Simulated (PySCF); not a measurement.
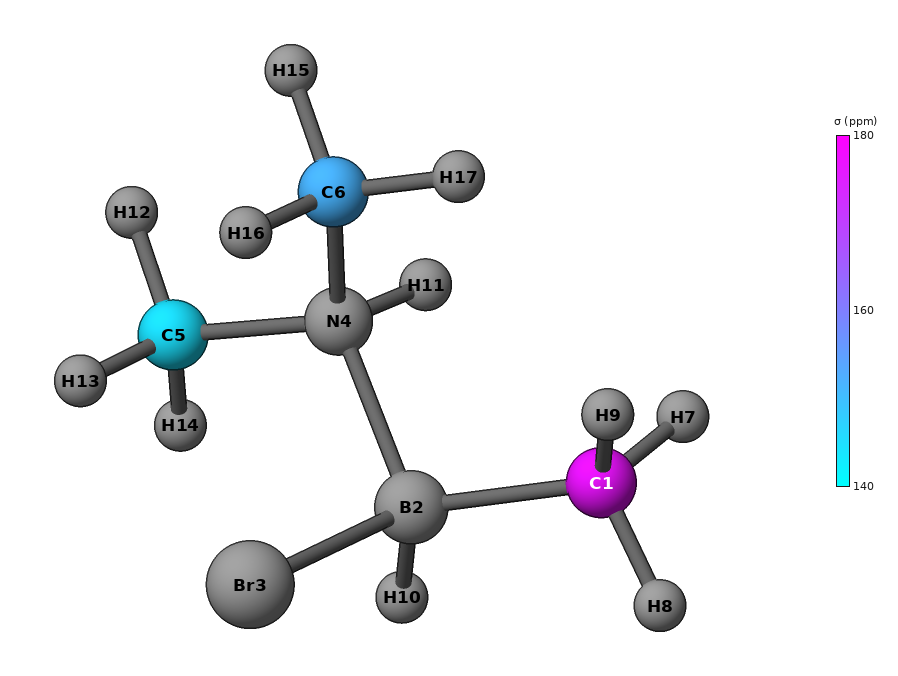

Atoms are coloured by their isotropic NMR shieldings (C only, the others grey). Computed geometry: GFN2-xTB optimisation. No frequency run is at hand to confirm it as a minimum. Method: GIAO PBE0/pcSseg-1 NMR shielding, non-relativistic, gas phase (PySCF 2.14.0).

List the isotropic NMR shieldings of the C atoms.

```json
{"atom": "C1", "σ (ppm)": "176.8"}
{"atom": "C5", "σ (ppm)": "144.7"}
{"atom": "C6", "σ (ppm)": "151.6"}
```

The geometry is semi-empirical. Around B, Br such bond lengths and angles can be off by a tenth of an ångström or more and by several degrees, and values that hang on the shape move with them.

Time and hardware: the PBE0/pcSseg-1 NMR shielding run behind this (17 atoms in its input) needed 27 s (wall time) on one thread of Arm Neoverse V2, with a peak memory of 0.85 GiB. The host was shared, so the time is rough.
